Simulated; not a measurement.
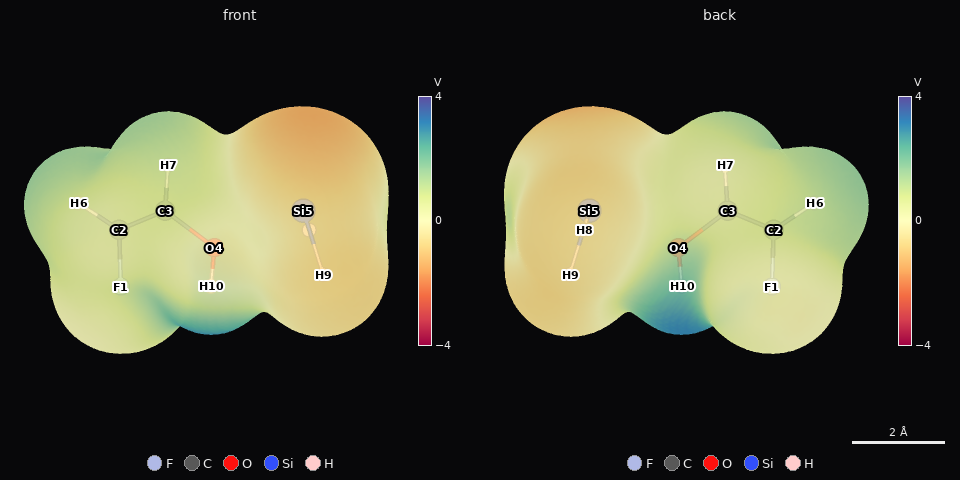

The picture shows: C2H5FOSi. The molecular electrostatic potential painted on the density surface at 0.002 e/bohr³, seen from the front and from behind; the colour scale runs from red (negative) to blue (positive).

Method: RKS PBE-D4/def2-SVP.

Input file:

```
crystal:
  periodic: [false, false, false]
  atoms:
    - { symbol: F, position_ang: [-2.6074, 0.8492, 0.3866] }
    - { symbol: C, position_ang: [-1.4729, 1.1366, 0.9588] }
    - { symbol: C, position_ang: [-0.3775, 0.5512, 0.5438] }
    - { symbol: O, position_ang: [-0.25, -0.336, -0.4829] }
    - { symbol: Si, position_ang: [1.0964, -1.0752, -0.9775] }
    - { symbol: H, position_ang: [-1.5685, 1.8685, 1.7627] }
    - { symbol: H, position_ang: [0.6292, 0.7598, 1.0426] }
    - { symbol: H, position_ang: [0.8806, -1.9725, -2.1018] }
    - { symbol: H, position_ang: [1.6821, -1.8087, 0.2188] }
    - { symbol: H, position_ang: [-0.71622, -0.53097, -1.33421] }
basis:
  gaussian: { orbitals: def2-SVP }
hamiltonian:
  xc: pbe
  dispersion: d4
relax:
  f_tol: 0.02
  max_steps: 50
output:
  orbitals: {}
```

Run with:

```sh
dft run input.yaml --threads 2 --pin off --max-ram 3072MiB --backend cpu --events-out ev --progress --plain --runs-dir out
```

The fields are those of the relaxed geometry.

Which sites attract a positive test charge, and which a negative one?

Answer. A positive charge is drawn to the negative regions and a negative charge to the positive ones. The most negative region (about −1.5 V) lies over Si5, the most positive (about +3.2 V) over H10.

Run time: the PBE-D4/def2-SVP relaxation behind this (10 atoms in its input) took 40 s of wall time on 2 threads of Arm Neoverse V2, with a peak memory of 0.14 GiB. The host was shared with other jobs. The program was a development build.
